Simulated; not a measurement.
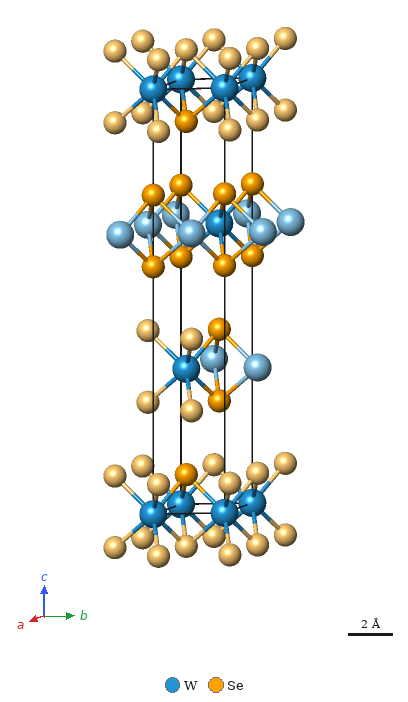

Figure 1. The structure as given in the input (ball-and-stick view of the cell 3 times as large as that of the calculation, set on its symmetry axes, seen slightly off an axis; neighbours outside the cell are drawn fainter). An atom can appear more than once, as a periodic image. Near neighbours in the periodic cell (some may lie outside the picture): W has 6 Se at 2.53 Å; Se has 3 W at 2.53 Å.

**WSe2: single-point calculation**

WSe2 (R3m, 3 atoms in the cell), computed with DFT, r2SCAN, plane waves, PAW, no spin polarisation.

The structure was built on a prototype by a generator. Some settings of this run were made unusual or wrong on purpose. The geometry comes from this level: r2scan-rvv10.

The input:
```yaml
crystal:
  lattice:
    - [1.6510739566, 0.9532479933, 6.5796479432]
    - [-1.6510739566, 0.9532479933, 6.5796479432]
    - [0.0, -1.9064959866, 6.5796479432]
  atoms:
    - { symbol: W, position: [-1.83143e-05, -1.83143e-05, -1.83143e-05] }
    - { symbol: Se, position: [0.4176504317, 0.4176504317, 0.4176504317] }
    - { symbol: Se, position: [0.2490345493, 0.2490345493, 0.2490345493] }
kpoints:
  mp_grid: { grid: [1, 1, 1] }
hamiltonian:
  xc: r2scan
scf:
  occupations: { method: fixed }
output:
  optics:
    e_range: [0, 15]
    de: 0.2
    sigma: 0.05
    scissors: 1.0
    scheme: fermi_dirac
    bands: scf
```

Launch command:
```bash
dft run input.yaml --threads 4 --pin off --max-ram 3686MiB --backend cpu --events-out ev --progress --plain --runs-dir out
```

Output:
```
basis.fft_grid_basis auto: the FFT boxes are laid along the combinations [[1, 0, -1], [0, 1, -1], [0, 0, 1]] of the cell's own vectors, 3.302, 3.302 and 6.850 Å long. The dense box has 25×25×50 points. Along the cell's own vectors, as sized, it would have 50×50×50, 4.00 times as many. Of the 6 symmetry operations that the crystal satisfies within crystal.symmetry.tolerance (time reversal apart; of a slab, those that keep its plane) the dense box along the cell's own vectors carries 6, and the one as laid loses 4 of those. basis.fft_grid_basis: typed keeps the cell's own vectors: state it where this run's energies or levels are differenced outside the engine with another run's, or held beside a run that keeps those vectors.
Engine: dft, aarch64-unknown-linux-gnu
Pseudopotentials: kind: paw
Pseudopotential: W, paw, valence charge 14, recommended cutoff 500 eV (meta_gga), W.paw
Pseudopotential: Se, paw, valence charge 16, recommended cutoff 500 eV (meta_gga), Se.paw
Functional definition: r2SCAN
  parameter k0 = 0.174
  parameter k1 = 0.065
  parameter a1 = 4.9479
  exchange = r2scan_x(k0 = k0, k1 = k1, a1 = a1)
  correlation = r2scan_c
Crystal: 3 atoms, lattice volume = 62.134 Å³
Basis set: ecut = 500 eV, 1541 PW (Γ), FFT grids on a1−a3, a2−a3, a3, exchange–correlation on 100×100×200 points (64 copies of the dense FFT grid, shifted against one another)
Bands: 28, of which v1, the nominal top of the filled ones, is band 23 counted from 1 (22 counted from 0)
Symmetry: 6 space group operations
Space group: R3m (ITA 160), of the structure as read, at distance tolerance 4.0e-5 Å
k-points: 1
Non-local potential: W, projectors of the file, l = 0: 3, l = 1: 2, l = 2: 2, l = 3: 1
Non-local potential: Se, projectors of the file, l = 0: 2, l = 1: 2, l = 2: 3, l = 3: 1
PAW form: soft (Blöchl's): semilocal exchange-correlation on the pseudo side does not see the compensation charge
PAW frozen core: W, regenerated for the run's functional (the file was generated under x = pbe(κ = 0.804, μ = 0.2195149727645171), c = pbe(β = 0.06672455060314922))
PAW frozen core: Se, regenerated for the run's functional (the file was generated under x = pbe(κ = 0.804, μ = 0.2195149727645171), c = pbe(β = 0.06672455060314922))
PAW one-centre angular grid: W, 590 points (default); XC on 160 Gauss nodes
PAW one-centre angular grid: Se, 590 points (default); XC on 160 Gauss nodes
Initial density: superposition of atomic densities (neutral atoms: chi_scale 0, normalization atom), corrected by the library's trained network
Initial wavefunctions: pseudopotential atomic-orbital guess
Functional: x = r2scan, c = r2scan; τ floored in thin density (d = 2e-4 eV/Å³)
SCF iter   1: F=—  HF=-21346.643928 eV  |F-HF|=—  |Δ(HF+E_count)|=         —  Δρ=9.54e-2  dr2=1.61e1  dr2_τ=6.17e-1  ethr=1.77e-3  ⟨swp⟩=5.0  Hψ=105  notcnv=0  defer=2
preconditioner: auto → Resta (q_TF=auto, 2.595 Å⁻¹)  ε∞=6.3  [insulator: Δε(μ)=3.743 eV  Ē_g=8.717 eV  n_scr=22 (ndim 8)  ℏωp=20.0 eV  f_vac=0.065  ε∞_Penn≈6.3]
SCF iter   2: F=—  HF=-21345.541815 eV  |F-HF|=—  |Δ(HF+E_count)|=    1.10e0  Δρ=5.88e-2  dr2=3.75e0  dr2_τ=9.82e-1  ethr=1.77e-3  ⟨swp⟩=3.0  Hψ=67  notcnv=0  defer=1
SCF iter   3: F=—  HF=-21345.314436 eV  |F-HF|=—  |Δ(HF+E_count)|=   2.27e-1  Δρ=2.54e-2  dr2=4.21e-1  dr2_τ=8.93e-3  ethr=1.77e-3  ⟨swp⟩=3.0  Hψ=62  notcnv=0  defer=3
SCF iter   4: F=—  HF=-21345.363291 eV  |F-HF|=—  |Δ(HF+E_count)|=   4.89e-2  Δρ=5.54e-3  dr2=2.79e-2  dr2_τ=4.70e-3  ethr=9.16e-4  ⟨swp⟩=2.0  Hψ=40  notcnv=0  defer=1
SCF iter   5: F=—  HF=-21345.357752 eV  |F-HF|=—  |Δ(HF+E_count)|=   5.54e-3  Δρ=3.16e-3  dr2=7.79e-3  dr2_τ=2.35e-4  ethr=6.07e-5  ⟨swp⟩=2.0  Hψ=51  notcnv=0  defer=3
SCF iter   6: F=—  HF=-21345.358451 eV  |F-HF|=—  |Δ(HF+E_count)|=   6.99e-4  Δρ=2.02e-3  dr2=5.06e-3  dr2_τ=6.69e-4  ethr=1.69e-5  ⟨swp⟩=3.0  Hψ=54  notcnv=0  defer=3
SCF iter   7: F=—  HF=-21345.357794 eV  |F-HF|=—  |Δ(HF+E_count)|=   6.58e-4  Δρ=4.59e-4  dr2=2.65e-4  dr2_τ=3.61e-6  ethr=1.10e-5  ⟨swp⟩=2.0  Hψ=38  notcnv=0  defer=3
SCF iter   8: F=—  HF=-21345.357805 eV  |F-HF|=—  |Δ(HF+E_count)|=   1.17e-5  Δρ=2.01e-4  dr2=6.65e-5  dr2_τ=3.42e-6  ethr=5.77e-7  ⟨swp⟩=3.0  Hψ=50  notcnv=0  defer=1
SCF iter   9: F=—  HF=-21345.357793 eV  |F-HF|=—  |Δ(HF+E_count)|=   1.23e-5  Δρ=5.40e-5  dr2=2.57e-6  dr2_τ=1.01e-7  ethr=1.45e-7  ⟨swp⟩=2.0  Hψ=49  notcnv=0  defer=1
SCF iter  10: F=—  HF=-21345.357795 eV  |F-HF|=—  |Δ(HF+E_count)|=   2.44e-6  Δρ=1.50e-5  dr2=1.16e-7  dr2_τ=1.12e-8  ethr=5.59e-9  ⟨swp⟩=2.0  Hψ=36  notcnv=0  defer=1
SCF iter  11: F=—  HF=-21345.357796 eV  |F-HF|=—  |Δ(HF+E_count)|=   1.25e-7  Δρ=3.03e-6  dr2=6.37e-9  dr2_τ=1.93e-10  ethr=2.53e-10  ⟨swp⟩=3.0  Hψ=50  notcnv=0  defer=1
SCF iter  12: F=—  HF=-21345.357796 eV  |F-HF|=—  |Δ(HF+E_count)|=   8.78e-9  Δρ=1.15e-6  dr2=9.95e-10  dr2_τ=1.76e-11  ethr=1.39e-11  ⟨swp⟩=2.0  Hψ=49  notcnv=0  defer=1
SCF iter  13: F=—  HF=-21345.357796 eV  |F-HF|=—  |Δ(HF+E_count)|=   1.26e-9  Δρ=4.18e-7  dr2=1.73e-10  dr2_τ=6.47e-12  ethr=2.16e-12  ⟨swp⟩=2.0  Hψ=49  notcnv=0  defer=1
SCF iter  14: F=-21345.357796 eV  HF=-21345.357796 eV  |F-HF|=7.28e-12  |Δ(HF+E_count)|=  9.82e-11  Δρ=1.05e-7  dr2=8.72e-12  dr2_τ=5.03e-13  ethr=1.00e-12  ⟨swp⟩=8.0  Hψ=133  notcnv=0
SCF 1 converged in 14 iterations: F = -21345.357796 eV  dr2 = 8.72e-12
  greatest PAW one-centre occupation: 1.000 electrons in one spin orbital (limit 2), on the Se atom at site 2 (counted from 0), in its partial waves of l = 2
```

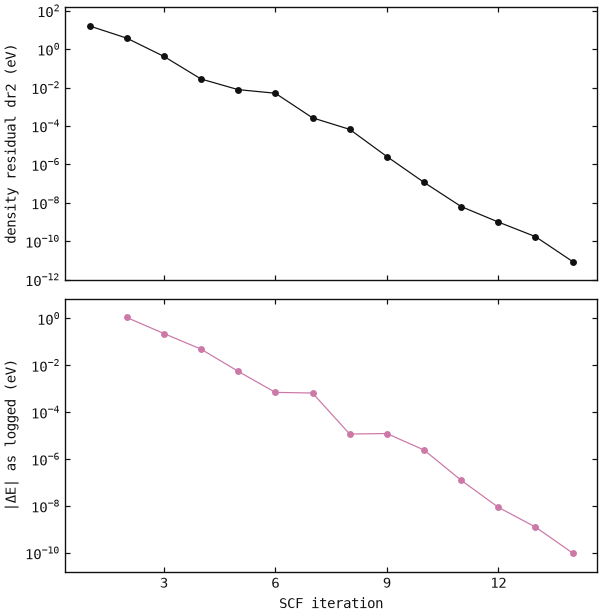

Figure 2. Convergence of the self-consistent field: density residual dr2 and size of the energy change against the SCF iteration. The residual falls at every step.

```
Optics k sum: 0 of 1 k-points
Optics k sum: 1 of 1 k-points
Optics k sum: 0 of 1 k-points
Optics k sum: 1 of 1 k-points
Optics k sum: 0 of 1 k-points
Optics k sum: 1 of 1 k-points
SCF converged after 14 iterations
Free energy (F): -21345.357796 eV
Harris-Foulkes:  -21345.357796 eV  (|F-HF|=7.28e-12)
Internal energy: -21345.357796 eV  (E = F + TS)
E sigma→0 (E₀):  -21345.357796 eV
Fermi energy:    12.182232 eV
--- Per-component energies (eV) ---
  E_band       = -864.867620
  E_kinetic    = 709.813892
  E_local      = -5930.185557  (includes V_loc(G=0)·N_el)
  E_nonlocal   = -1186.891480
  E_hartree    = 2857.378955
  E_xc         = -447.476076
  E_vxc        = -473.951758  (∫ρ·V_xc dr)
  E_paw        = -12445.702753  (= ΣΔE_a)
  E_vpaw       = 277.738616  (= ΣTr[D̂ρ^β])
  E_aug_tail   = -0.000477  (compensation charges beyond the density's cutoff)
  E_vtau       = 23.851262  (kinetic-family band-sum trace: ∫τ·v_τ [+ j·A + Jᵃ·Aᵃ] dr)
  E_ewald      = -4898.176811
  E_core_change = -4.117489  (= ΣΔE_core)
  E_smearing   = -0.000000  (= −TS)
  E_closure    = -0.000000  (closes the sum)
  Σ components = -21345.357796   (vs F -21345.357796, Δ=0.00e0)
--- Band table (eV) ---
  k-point 0: bands = ["-61.5216", "-36.3245", "-36.3245", "-36.3171", "-36.3171", "-36.2106", "-36.2106", "-36.2045", "-36.2045", "-36.1794", "-36.1732", "-25.2974", "-25.1870", "-25.1870", "-3.3134", "-1.8746", "5.6280", "10.3622", "10.3622", "11.2631", "11.2631", "11.3526", "12.1822", "15.7229", "15.7229", "15.7993", "15.7993", "17.9467"]
```

File optics_head.txt:
```
# E[eV]	eps2_xx	eps2_yy	eps2_zz	eps2_xy	eps2_xz	eps2_yz	eps1_xx	eps1_yy	eps1_zz	eps1_xy	eps1_xz	eps1_yz	loss_summed_bands_xx	loss_summed_bands_yy	loss_summed_bands_zz
# format = dft-optics/6
# eps_inf(xx yy zz) = 9.958762 9.958762 6.573663
# eps_inf_bands = summed_by_request
# eps_inf_summed_bands(xx yy zz) = 9.958762 9.958762 6.573663
# k_sum = mesh_cells
# eps2_relative_error = 0.1450
# eps_inf_relative_error = 0.0236
# f_sum_n_eff(xx yy zz) = 14.953490 14.953490 15.211853 of n_electrons = 46.000000
# f_sum_n_eff_momentum_only(xx yy zz) = 11.749001 11.749001 12.269817
# loss_f_sum_n_eff(xx yy zz) = 17.175208 17.175208 17.032839
# perfect_screening_sum(xx yy zz) = 0.899586 0.899586 0.847878
# perfect_screening_sum_on_rows(xx yy zz) = 0.900562 0.900562 1.045875
# the maxima of the summed bands' own loss function (the loss_summed_bands columns) are measured between the rows too: peak_sampling_summed_bands says what part of their heights the rows count for, and missed_extrema_summed_bands lists those of which they count for under four fifths, the half width
# peak_sampling_summed_bands_xx(least_part_sampled least_sampled_at_ev n_extrema n_missed) = 9.069235e-1 4.500383530321697 10 0
# peak_sampling_summed_bands_yy(least_part_sampled least_sampled_at_ev n_extrema n_missed) = 9.069235e-1 4.500383530321697 10 0
# peak_sampling_summed_bands_zz(least_part_sampled least_sampled_at_ev n_extrema n_missed) = 9.250184e-1 3.685453903600943 12 0
# n_bands = 28
# the loss_summed_bands columns' heights are not shown to be converged in n_bands (the SCF's count)
# valid_up_to_ev = 5.971510
# loss_band_truncation_warned_of = loss_summed_bands_xx loss_summed_bands_yy loss_summed_bands_zz
# least_direct_gap_ev = 3.540699e0 at k(fractional) = 0.000000 0.000000 0.000000, k_point = 0, channel = 0, bands = 22 23 (counted from 0)
# evaluated_top_ev = 87.800000
# all_electron_strengths = true
```

Outcome:

| quantity | value |
| --- | --- |
| outcome | converged |
| space group (tolerance 0.01 Å) | R3m (160) |
| electrons treated | 46 |
| free energy | −21345.3578 eV |
| Fermi energy | 12.182 eV |
| gap on the k-point mesh | 3.54 eV |
| hardware | 4 threads of Arm Neoverse V2, 24 GiB of memory available, shared host |
| wall time | 5.8 s (CPU time 18 s) |
| peak memory | 0.64 GiB |

What went wrong:

Some settings of this run were drawn to be unusual or wrong. It converged; results that depend on the unusual settings are not reference values. So coarse a mesh can miss the band edges, so the true gap of this method can be much smaller, or zero.
